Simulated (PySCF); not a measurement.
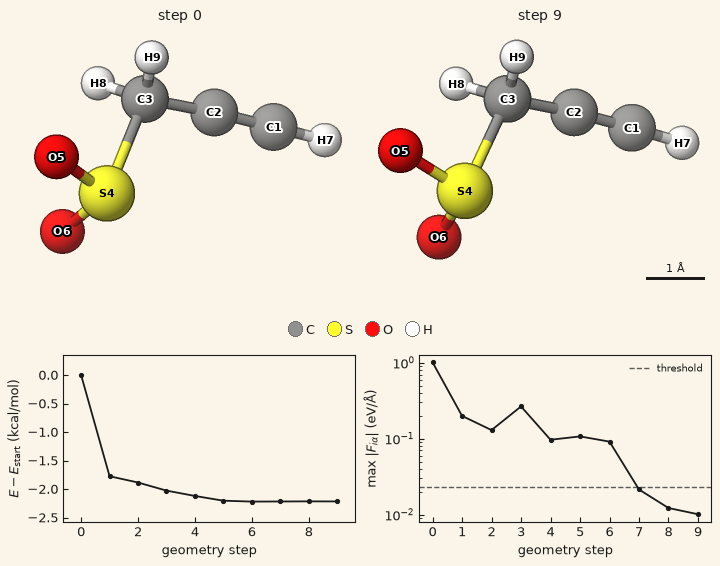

First and last geometry of a relaxation of C₃H₃O₂S (charge −1), with the history of the run. A ball-and-stick model, seen at a tilt.

The start comes from GFN2-xTB.

Method: PBE0-D3(BJ)/def2-SVP geometry optimisation, gas phase (PySCF). 

> Read the history and describe the run.

It converged. Over 9 geometry steps the energy falls by 2.22 kcal/mol. Largest force component: 1 eV/Å at the start, 0.01 eV/Å at the end. The largest move after the best rigid fit is that of O5, 0.37 Å. Largest moves by element: O 0.37 Å, H 0.18 Å, C 0.11 Å, S 0.10 Å. Among the contacts that change: C1–H7 1.049 → 1.072 Å, S4–O5 1.489 → 1.507 Å, S4–O6 1.485 → 1.502 Å, C1–C2 1.203 → 1.220 Å. Bond angles that change, for instance: S4–C3–H8 103.8° → 97.6°, C2–C3–S4 112.0° → 115.3°, C3–S4–O5 99.3° → 97.0°.

Limits of the set-up: the basis has no diffuse functions, which an anion needs.

Time and hardware: the PBE0-D3(BJ)/def2-SVP geometry optimisation behind this (9 atoms in its input) needed 34 s (wall time) on one thread (processor not recorded).
